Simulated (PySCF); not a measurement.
Run report: CH8B3NS, NMR shielding calculation

- system: CH8B3NS
- method: GIAO WP04/pcSseg-1 NMR shielding, non-relativistic, gas phase (PySCF 2.14.0)

The geometry comes from this level: PBE0-D3(BJ)/def2-SVP. Figures and captions count atoms from 1; the log counts them from 0 in places.

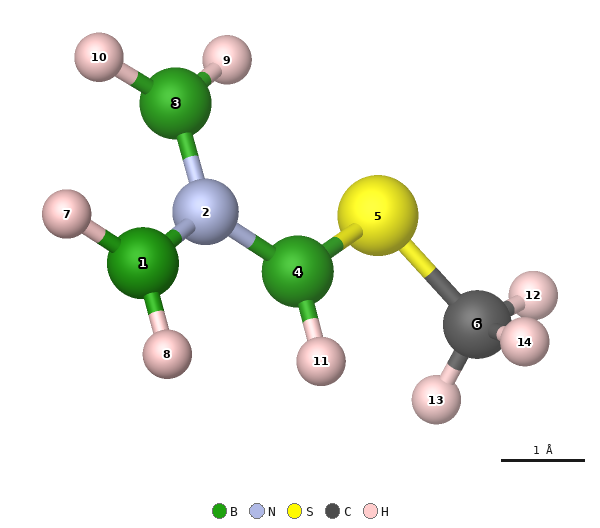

Fig. 1: The structure as given in the input (ball-and-stick view, seen at a tilt; atoms are numbered from 1 in the order of the input).

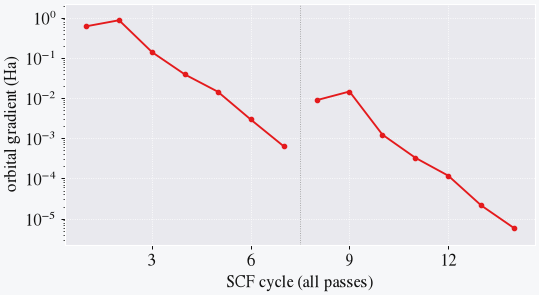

Fig. 2: Convergence of the self-consistent field: orbital gradient against the SCF cycle. The dotted line marks the change from a coarse to the final integration grid. The first 7 cycles use a coarse grid, the final grid takes over at cycle 8, and the field converges after 14 cycles in all.

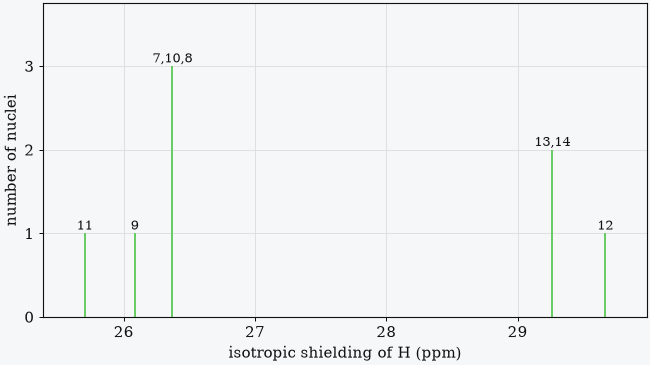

Fig. 3: Isotropic shieldings of the hydrogen nuclei in this fixed geometry, labelled by atom number; shielding grows to the right, so chemical shift grows to the left. The least shielded is H11 (25.7 ppm), the most shielded H12 (29.7 ppm).

The input that produced these results follows, with the program's output.

**The input**
```
{"job": {"kind": "nmr", "xc": "WP04", "basis": "pcSseg-1", "pop": false}, "charge": 0, "multiplicity": 1}
B     -2.462032    -0.005414    -0.873335
N     -1.321041     0.167748    -0.015051
B     -1.526709     0.527760     1.362978
B      0.012795    -0.028733    -0.570596
S      1.486736     0.202930     0.409692
C      2.795644    -0.172229    -0.794098
H     -3.567121     0.154082    -0.416063
H     -2.299866    -0.305289    -2.031787
H     -0.575913     0.683058     2.090609
H     -2.651485     0.668323     1.775589
H      0.134160    -0.355726    -1.726010
H      3.752645    -0.097978    -0.261186
H      2.788764     0.551871    -1.618683
H      2.684761    -1.189849    -1.190073
```

The first line tells a small driver script what to run in PySCF; the rest is the geometry in Å.

Launched with:
```bash
OMP_NUM_THREADS=1 python <driver script> task.json out
```

**Output**
```
coarse grid: 11992 points
cycle   1  E = -578.8821001893  dE =  1.833e-01  |g| = 6.076e-01  |ddm| = 3.226e+00
cycle   2  E = -578.7950459347  dE =  8.705e-02  |g| = 8.599e-01  |ddm| = 1.049e+00
cycle   3  E = -578.9589866845  dE = -1.639e-01  |g| = 1.388e-01  |ddm| = 6.082e-01
cycle   4  E = -578.9627657908  dE = -3.779e-03  |g| = 3.852e-02  |ddm| = 1.272e-01
cycle   5  E = -578.9631151720  dE = -3.494e-04  |g| = 1.435e-02  |ddm| = 4.957e-02
cycle   6  E = -578.9631793032  dE = -6.413e-05  |g| = 2.921e-03  |ddm| = 1.811e-02
cycle   7  E = -578.9631819065  dE = -2.603e-06  |g| = 6.320e-04  |ddm| = 3.865e-03
final grid: 110552 points
cycle   8  E = -579.0079235347  dE = -4.889e-05  |g| = 8.813e-03  |ddm| = 2.434e-02
cycle   9  E = -579.0078942276  dE =  2.931e-05  |g| = 1.451e-02  |ddm| = 1.472e-02
cycle  10  E = -579.0079409779  dE = -4.675e-05  |g| = 1.228e-03  |ddm| = 9.271e-03
cycle  11  E = -579.0079413271  dE = -3.491e-07  |g| = 3.263e-04  |ddm| = 1.172e-03
cycle  12  E = -579.0079413515  dE = -2.447e-08  |g| = 1.169e-04  |ddm| = 3.810e-04
cycle  13  E = -579.0079413558  dE = -4.262e-09  |g| = 2.132e-05  |ddm| = 1.662e-04
cycle  14  E = -579.0079413559  dE = -1.021e-10  |g| = 5.805e-06  |ddm| = 2.444e-05
converged SCF energy = -579.0079413559

GIAO shielding tensors (ppm)
atom      isotropic    diamagn.    paramagn.     s11        s22        s33       span
  0 B       37.357     194.026    -156.669     -4.942     24.886     92.127     97.069
  1 N       41.669     327.090    -285.421    -88.380    -60.868    274.256    362.636
  2 B       39.481     197.516    -158.035     -5.201     24.844     98.800    104.001
  3 B       34.848     197.793    -162.945    -23.088     44.906     82.725    105.814
  4 S      446.642    1064.791    -618.150    298.966    513.809    527.150    228.184
  5 C      152.316     249.688     -97.371    136.740    146.241    173.967     37.227
  6 H       26.367      29.402      -3.035     24.855     26.496     27.749      2.894
  7 H       26.377      30.133      -3.755     24.075     26.450     28.607      4.532
  8 H       26.084      31.930      -5.847     22.567     24.786     30.898      8.331
  9 H       26.369      30.609      -4.240     25.340     26.422     27.345      2.006
 10 H       25.703      33.359      -7.656     22.066     24.300     30.743      8.677
 11 H       29.668      28.081       1.587     25.001     27.493     36.510     11.509
 12 H       29.260      29.738      -0.478     24.623     27.353     35.804     11.181
 13 H       29.270      30.221      -0.951     24.666     27.396     35.749     11.083
```

**Summary**

| quantity | value |
| --- | --- |
| outcome | converged |
| total energy | −579.007941 hartree |
| HOMO | −8.53 eV |
| LUMO | −3.16 eV |
| dipole moment | 1.63 D |
| isotropic shielding, B | 34.8 to 39.5 ppm |
| isotropic shielding, N | 41.7 ppm |
| isotropic shielding, S | 446.6 ppm |
| isotropic shielding, C | 152.3 ppm |
| isotropic shielding, H | 25.7 to 29.7 ppm |
| hardware | 1 CPU thread, shared host |
| wall time | 12 s |
| peak memory | 0.84 GiB |

Hardware used: one thread of Arm Neoverse V1. The machine was shared with other jobs.
